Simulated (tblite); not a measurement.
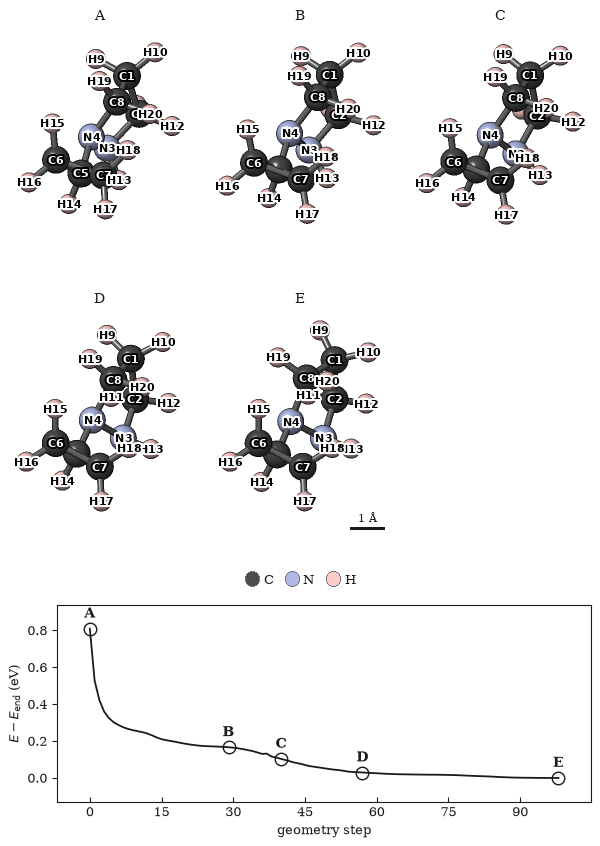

Frames of a relaxation of C6H12N2, marked on the history of the run. A ball-and-stick model, seen from a free direction.

The calculation used GFN2-xTB geometry optimisation, gas phase in tblite. 

### Describe the path.

Over 98 geometry steps the energy falls by 0.810 eV. The largest move after the best rigid fit is that of H13, 1.40 Å. Largest moves by element: H 1.40 Å, N 0.61 Å, C 0.38 Å. Among the contacts that change: N4–C8 1.416 → 1.465 Å, C6–H15 1.125 → 1.079 Å, N3–N4 1.382 → 1.427 Å, C1–H9 1.123 → 1.087 Å. Bond angles that change, for instance: N4–C5–C6 113.1° → 122.8°, N4–C5–H14 116.9° → 109.2°, C6–C7–H17 111.6° → 118.9°. Groups turn about C2–N3 by about 70°, C1–C2 by about 65°, C1–C8 by about 45°. From step 0 to 29: H13 moves most (0.44 Å), energy −0.643 eV. From step 29 to 40: H13 moves most (0.49 Å), energy −0.063 eV. From step 40 to 57: H13 moves most (0.50 Å), energy −0.074 eV. From step 57 to 98: H atoms move most (0.51 Å), energy −0.029 eV.

| step | E − E(0), eV |
| --- | --- |
| 0 | 0.0000 |
| 1 | -0.2814 |
| 2 | -0.3879 |
| 3 | -0.4502 |
| 4 | -0.4852 |
| 5 | -0.5081 |
| 6 | -0.5227 |
| 7 | -0.5350 |
| 8 | -0.5439 |
| 9 | -0.5506 |
| 10 | -0.5560 |
| 15 | -0.5993 |
| 19 | -0.6195 |
| 24 | -0.6367 |
| 29 | -0.6432 |
| 33 | -0.6582 |
| 38 | -0.6935 |
| 42 | -0.7207 |
| 47 | -0.7493 |
| 52 | -0.7672 |
| 56 | -0.7788 |
| 61 | -0.7857 |
| 66 | -0.7902 |
| 70 | -0.7917 |
| 75 | -0.7933 |
| 79 | -0.7972 |
| 84 | -0.8022 |
| 89 | -0.8077 |
| 93 | -0.8091 |
| 98 | -0.8096 |

The GFN2-xTB geometry optimisation behind this (20 atoms in its input) needed 0.64 s (wall time) on one thread of Arm Neoverse V1, with a peak memory of 0.18 GiB. The host was shared with other jobs, which can slow a run.
